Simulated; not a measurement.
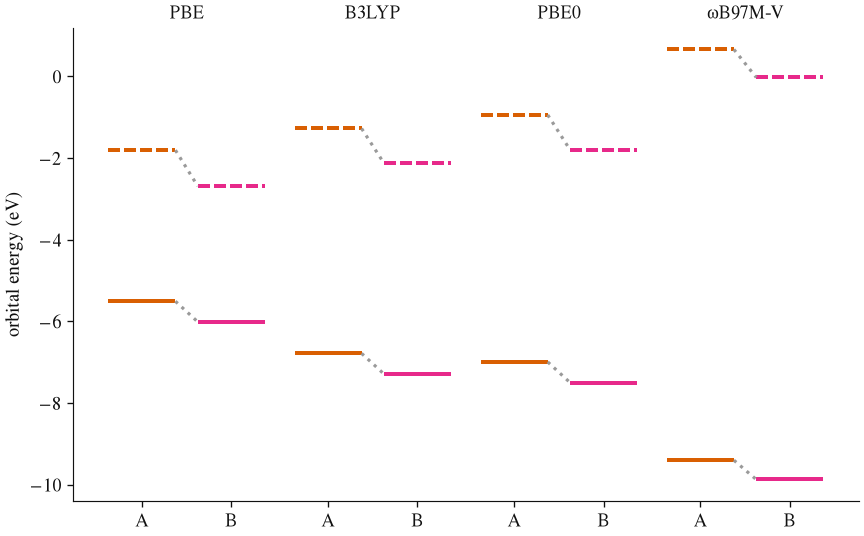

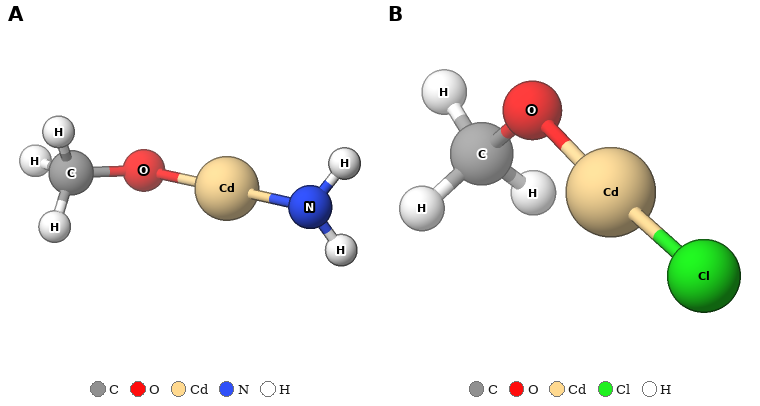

One change: A, CH₅CdNO (SMILES C[O][Cd][NH2]), becomes B, CH₃CdClO (SMILES C[O][Cd][Cl]). NH₂ on Cd is replaced by Cl. HOMO (solid) and LUMO (dashed) computed in def2-TZVPP at PBE0-D4/def2-TZVP geometries, both minima by their frequencies, gas phase. Empty levels above zero depend strongly on the basis.

Q: What does the change do to HOMO and LUMO?

A: PBE: the HOMO falls by 0.50 eV, the LUMO falls by 0.88 eV, and the separation goes from 3.70 to 3.32 eV. B3LYP: the HOMO falls by 0.50 eV, the LUMO falls by 0.85 eV, and the separation goes from 5.51 to 5.16 eV. PBE0: the HOMO falls by 0.51 eV, the LUMO falls by 0.86 eV, and the separation goes from 6.05 to 5.70 eV. ωB97M-V: the HOMO falls by 0.47 eV, the LUMO falls by 0.69 eV, and the separation goes from 10.06 to 9.85 eV.

Q: Do the functionals agree on the effect?

A: They agree on the direction for both levels; the HOMO shift lies between −0.51 and −0.47 eV and the LUMO shift between −0.88 and −0.69 eV, while the separations themselves differ by up to 6.5 eV between functionals.

Known limits of this run: core potentials past krypton; one conformer of each flexible molecule.
